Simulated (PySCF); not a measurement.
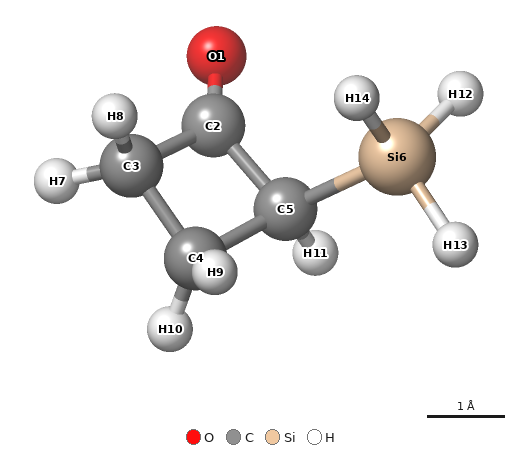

C4H8OSi, before the relaxation. Style: ball-and-stick. Shown at a tilt.

The start comes from GFN2-xTB. Its atoms were then displaced at random by about 0.01 Å.

Level of theory: PBE0-D3(BJ)/def2-SVP geometry optimisation, gas phase in PySCF.

```xyz
14

O     0.5872    1.6884    1.4849
C     0.5958    0.7642    0.7409
C     1.6301    0.2145   -0.2099
C     0.7746   -1.0006   -0.4313
C    -0.3671   -0.3329    0.3979
Si   -1.8673    0.3382   -0.5760
H     2.6271    0.0207    0.2588
H     1.8193    0.8476   -1.0845
H     0.4839   -1.1979   -1.4473
H     1.1260   -1.9188    0.0301
H    -0.7276   -0.8887    1.2828
H    -2.6575    1.1839    0.3075
H    -2.6536   -0.8184   -1.0462
H    -1.3780    1.0847   -1.7204
```

What does the optimiser find from here?

The atom that moves furthest after the best rigid fit is H12 (0.073 Å). By element the largest moves are H 0.073 Å, O 0.053 Å, C 0.051 Å, Si 0.028 Å. Among the contacts that change: Si6–H14 1.451 → 1.495 Å, C3–C4 1.502 → 1.546 Å, Si6–H12 1.456 → 1.491 Å, C2–C5 1.500 → 1.524 Å. Bond angles that change, for instance: C5–C4–H9 112.5° → 116.0°, C2–C5–Si6 111.3° → 114.1°, C3–C4–H10 115.9° → 113.4°. After 3 geometry steps the energy has fallen by 0.130 eV.

History of the run:

```
step  E − E(0), eV
   0        0.0000
   1       -0.1275
   2       -0.1298
   3       -0.1302
```

Final geometry:

```xyz
14

O     0.6222    1.6939    1.5246
C     0.6354    0.7775    0.7574
C     1.6794    0.2102   -0.1990
C     0.7428   -0.9972   -0.4347
C    -0.3724   -0.3101    0.4046
Si   -1.8754    0.3143   -0.5636
H     2.6610    0.0117    0.2581
H     1.8341    0.8566   -1.0783
H     0.4967   -1.2033   -1.4864
H     1.1088   -1.9278    0.0206
H    -0.7399   -0.8623    1.2866
H    -2.7290    1.1874    0.2924
H    -2.6741   -0.8539   -1.0445
H    -1.3967    1.0878   -1.7505
```

The end point in the same view:

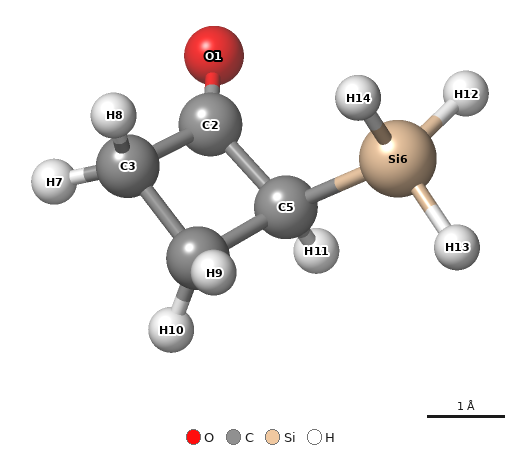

Timing: the PBE0-D3(BJ)/def2-SVP geometry optimisation behind this (14 atoms in its input) took 43 s of wall time on one thread of Arm Neoverse V1, with a peak memory of 0.5 GiB. The host was shared, so the time is rough.
